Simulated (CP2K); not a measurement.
# AM1 run of CH6AlOSi (SMILES [CH3][Al][O][SiH3])

Aim: the vertical doublet–quartet gap of CH6AlOSi at AM1, from 2 runs. 

Program for the calculation: CP2K 2026.2.

4 further runs of the same task are left out: 1 that didn't finish, 3 set aside as unsound or not needed. Runs told in other sessions of the task aren't counted.

### Step 1. The molecule

CH6AlOSi: 10 atoms, total charge 0, spin state doublet. SMILES: `[CH3][Al][O][SiH3]`. Geometry: relaxed at PBE0-D4/def2-TZVP. This is one conformer, not always the lowest.

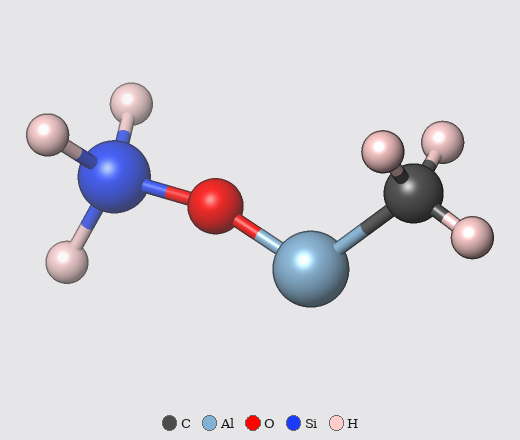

Viewed from a chosen angle; carbon dark grey, aluminium light blue, oxygen red, silicon blue, hydrogen pink.

### Step 2. The energy at AM1

Contents of molecule.pdb:

```
HETATM    1 C    MOL A   1       0.244   1.982  -1.341  1.00  0.00           C
HETATM    2 Al   MOL A   1       1.086   0.301  -0.766  1.00  0.00          AL
HETATM    3 O    MOL A   1       0.194  -0.661   0.309  1.00  0.00           O
HETATM    4 Si   MOL A   1      -0.288  -1.859   1.294  1.00  0.00          SI
HETATM    5 H    MOL A   1      -0.701   1.752  -1.844  1.00  0.00           H
HETATM    6 H    MOL A   1       0.015   2.586  -0.458  1.00  0.00           H
HETATM    7 H    MOL A   1       0.870   2.566  -2.017  1.00  0.00           H
HETATM    8 H    MOL A   1       0.687  -2.985   1.284  1.00  0.00           H
HETATM    9 H    MOL A   1      -1.611  -2.378   0.855  1.00  0.00           H
HETATM   10 H    MOL A   1      -0.413  -1.355   2.688  1.00  0.00           H
END
```

Contents of gas.inp:

```
&GLOBAL
  PROJECT gas
  RUN_TYPE ENERGY
  PRINT_LEVEL MEDIUM
&END GLOBAL

&FORCE_EVAL
  METHOD QS
  &DFT
    MULTIPLICITY 2
    UKS T
    ! Quickstep
    &QS
      METHOD AM1
      EPS_DEFAULT 1.0E-10
      &SE
        &COULOMB
          CUTOFF [angstrom] 50
          RC_RANGE [angstrom] 0
        &END COULOMB
        &EXCHANGE
          CUTOFF [angstrom] 50
          RC_RANGE [angstrom] 0
        &END EXCHANGE
      &END SE
    &END QS
    &POISSON
      PERIODIC NONE
      POISSON_SOLVER ANALYTIC
    &END POISSON
    ! SCF settings
    &SCF
      SCF_GUESS ATOMIC
      EPS_SCF 1.0E-07
      MAX_SCF 80
      &DIAGONALIZATION
        ALGORITHM STANDARD
      &END DIAGONALIZATION
      &MIXING
        METHOD DIRECT_P_MIXING
        ALPHA 0.4
      &END MIXING
    &END SCF
    ! extra output
    &PRINT
      &MOMENTS
        PERIODIC F
        REFERENCE COM
        MAX_MOMENT 1
      &END MOMENTS
      &MO ON
        ENERGIES T
        OCCUPATION_NUMBERS T
        NDIGITS 6
        &EACH
          QS_SCF 0
        &END EACH
        ADD_LAST NUMERIC
      &END MO
      &HIRSHFELD OFF
      &END HIRSHFELD
    &END PRINT
  &END DFT
  ! structure
  &SUBSYS
    ! box in angstrom
    &CELL
      ABC 14.7 17.6 16.7
      PERIODIC NONE
    &END CELL
    &TOPOLOGY
      COORD_FILE_NAME molecule.pdb
      COORD_FILE_FORMAT PDB
      CONN_FILE_FORMAT OFF
      &CENTER_COORDINATES
      &END CENTER_COORDINATES
    &END TOPOLOGY
  &END SUBSYS
&END FORCE_EVAL
```

Launch:

```
$ OMP_NUM_THREADS=1 cp2k.psmp -i gas.inp > gas.out 2>&1
```

The program printed:

```text
CP2K| version string:                                       CP2K version 2026.2
[...]
 GLOBAL| Method name                                                        CP2K
[...]
 GLOBAL| Run type                                                         ENERGY
[...]
                             - Atoms:                                         10
[...]
                             - Spherical basis functions:                     22
[...]
 Number of electrons:                                                         12
[...]
     1 P_Mix/Diag. 0.40E+00    0.0     0.51394548       -19.2016224205 -1.92E+01
[...]
    25 DIIS/Diag.  0.58E-07    0.0     0.00000005       -24.4187419034 -1.85E-13
  *** SCF run converged in    25 steps ***
  Core-core repulsion energy [eV]:                           1150.38841394020164
  Core Hamiltonian energy [eV]:                             -1047.26418983075496
  Two-electron integral energy [eV]:                        -1535.18396667494858
  Electronic energy [eV]:                                   -1814.85617316822936
  Total energy [eV]:                                         -664.46775922802760
  Atomic reference energy [eV]:                               662.41303220553107
  Heat of formation [kcal/mol]:                               -47.38313453793310
[...]
 SE_DIPOLE| Moment [Debye]         -0.18500157      -0.07266014       0.14841595
 SE_DIPOLE| Derivative [a.u.]       0.00000000       0.00000000       0.00000000
 ENERGY| Total FORCE_EVAL ( QS ) energy [hartree]            -24.418741903415953
[...]
```

It took 0.28 s on 1 thread of Arm Neoverse V2, shared host.

### Step 3. The quartet, same level

molecule.pdb is that of step 2.

Contents of run.inp:

```
&GLOBAL
 PROJECT run
 RUN_TYPE ENERGY
 PRINT_LEVEL MEDIUM
&END

&FORCE_EVAL
 METHOD QUICKSTEP
 &DFT
  MULTIPLICITY 4
  SPIN_POLARIZED T
  &QS
   METHOD AM1
   EPS_DEFAULT 1.0E-10
   &SE
    &COULOMB
     CUTOFF [angstrom] 50
     RC_RANGE [angstrom] 0
    &END
    &EXCHANGE
     CUTOFF [angstrom] 50
     RC_RANGE [angstrom] 0
    &END
   &END
  &END
  &POISSON
   PERIODIC NONE
   POISSON_SOLVER ANALYTIC
  &END
  &SCF
   SCF_GUESS ATOMIC
   EPS_SCF 1.0E-07
   MAX_SCF 80
   &DIAGONALIZATION
    ALGORITHM STANDARD
   &END
   &MIXING
    METHOD DIRECT_P_MIXING
    ALPHA 0.4
   &END
  &END
  &PRINT
   &MOMENTS
    PERIODIC F
    REFERENCE COM
    MAX_MOMENT 1
   &END
   &MO ON
    ENERGIES T
    OCCUPATION_NUMBERS T
    NDIGITS 6
    &EACH
     QS_SCF 0
    &END
    ADD_LAST NUMERIC
   &END
   &HIRSHFELD OFF
   &END
  &END
 &END
 &SUBSYS
  &CELL
   ABC 14.7 17.6 16.7
   PERIODIC NONE
  &END
  &TOPOLOGY
   COORD_FILE_NAME molecule.pdb
   COORD_FILE_FORMAT PDB
   CONN_FILE_FORMAT OFF
   &CENTER_COORDINATES
   &END
  &END
 &END
&END
```

Launch:

```
$ OMP_NUM_THREADS=1 cp2k.psmp run.inp > run.out
```

The program printed:

```text
CP2K| version string:                                       CP2K version 2026.2
[...]
 GLOBAL| Method name                                                        CP2K
[...]
 GLOBAL| Run type                                                         ENERGY
[...]
                             - Atoms:                                         10
[...]
                             - Spherical basis functions:                     22
[...]
 Number of electrons:                                                         13
[...]
     1 P_Mix/Diag. 0.40E+00    0.0     0.52768822       -19.2016224205 -1.92E+01
[...]
    72 DIIS/Diag.  0.51E-07    0.0     0.00000010       -24.2543045149  0.00E+00
  *** SCF run converged in    72 steps ***
  Core-core repulsion energy [eV]:                           1150.38841394020164
  Core Hamiltonian energy [eV]:                             -1023.87612810969551
  Two-electron integral energy [eV]:                        -1573.01095231805198
  Electronic energy [eV]:                                   -1810.38160426872128
  Total energy [eV]:                                         -659.99319032851974
  Atomic reference energy [eV]:                               662.41303220553107
  Heat of formation [kcal/mol]:                                55.80288377170437
[...]
 SE_DIPOLE| Moment [Debye]          0.42252706      -0.65576238      -0.12376359
 SE_DIPOLE| Derivative [a.u.]       0.00000000       0.00000000       0.00000000
 ENERGY| Total FORCE_EVAL ( QS ) energy [hartree]            -24.254304514891526
[...]
```

Wall time 0.36 s (1 thread of Arm Neoverse V2, shared host).

### Step 4. Outcome

Level: AM1.

| quantity | value |
| --- | --- |
| doublet: total energy | -24.41874 Eh |
| doublet: dipole moment | 0.25 D |
| doublet: HOMO energy (highest over α and β) | -7.84 eV |
| doublet: heat of formation | -47.4 kcal/mol |
| quartet: total energy | -24.25430 Eh |
| quartet: dipole moment | 0.79 D |
| quartet: HOMO energy (highest over α and β) | -6.31 eV |
| quartet: heat of formation | 55.8 kcal/mol |
| vertical energy of the quartet above the doublet | 4.475 eV |

In words: At this shape the quartet lies 4.47 eV (432 kJ/mol) above the doublet.
